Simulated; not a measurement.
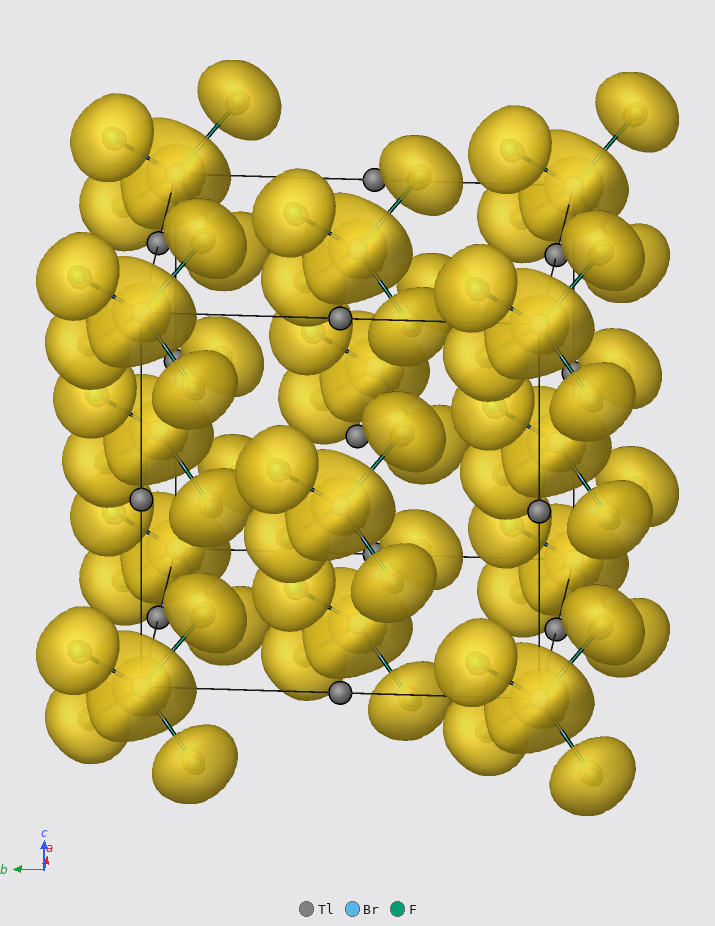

Figure. TlBrF₄. Isosurface of the ELF at 0.65 (yellow), seen at an oblique angle. Only the valence region is drawn (cores and ρ < 0.01 e/Å³ removed). Sticks mark near contacts.

Space group F-43m; built by placing these elements on a known structure type; computed pressure about 3 GPa in this cell.

These are results of DFT, PAW plane waves, r2SCAN, not measurements.

In a PAW calculation such maps are meaningful between the atoms, not at the nuclei.

```cif
data_structure
_symmetry_space_group_name_H-M 'P 1'
_symmetry_Int_Tables_number 1
_cell_length_a 8.0413
_cell_length_b 8.0413
_cell_length_c 8.0413
_cell_angle_alpha 90.000
_cell_angle_beta 90.000
_cell_angle_gamma 90.000
_cell_volume 519.98
loop_
_atom_site_label
_atom_site_type_symbol
_atom_site_fract_x
_atom_site_fract_y
_atom_site_fract_z
_atom_site_occupancy
Tl1 Tl 0.00000 0.50000 0.00000 1
Tl2 Tl 0.50000 0.50000 0.50000 1
Tl3 Tl 0.50000 0.00000 0.00000 1
Tl4 Tl 0.00000 0.00000 0.50000 1
Br1 Br 0.50000 0.50000 0.00000 1
Br2 Br 0.00000 0.50000 0.50000 1
Br3 Br 0.00000 0.00000 0.00000 1
Br4 Br 0.50000 0.00000 0.50000 1
F1 F 0.14553 0.85447 0.14553 1
F2 F 0.64553 0.85447 0.64553 1
F3 F 0.64553 0.35447 0.14553 1
F4 F 0.14553 0.35447 0.64553 1
F5 F 0.14553 0.64553 0.35447 1
F6 F 0.64553 0.64553 0.85447 1
F7 F 0.64553 0.14553 0.35447 1
F8 F 0.14553 0.14553 0.85447 1
F9 F 0.35447 0.85447 0.35447 1
F10 F 0.85447 0.85447 0.85447 1
F11 F 0.85447 0.35447 0.35447 1
F12 F 0.35447 0.35447 0.85447 1
F13 F 0.35447 0.64553 0.14553 1
F14 F 0.85447 0.64553 0.64553 1
F15 F 0.85447 0.14553 0.14553 1
F16 F 0.35447 0.14553 0.64553 1
```

Describe the localisation domains.

Answer. The ELF exceeds this value in four regions wrapped around Br (the valence shell of each) and 16 regions wrapped around F (the valence shell of each), counted in one cell of 24 atoms. Any copies at cell faces, edges or corners count once.

Values along some short contacts:
Br–F (2.03 Å): the ELF is about 0.40 at the midpoint. Tl–F (3.30 Å): the ELF is about 0.05 at the midpoint; no localised pair shows between them.

The run behind this (6 atoms in its input) needed 45 s of wall time on 2 threads (processor not recorded). The command was `dft run input.yaml --threads 2 --pin off --max-ram 3584MiB --backend cpu --events-out ev --progress --plain --runs-dir out`. The program was a development build.
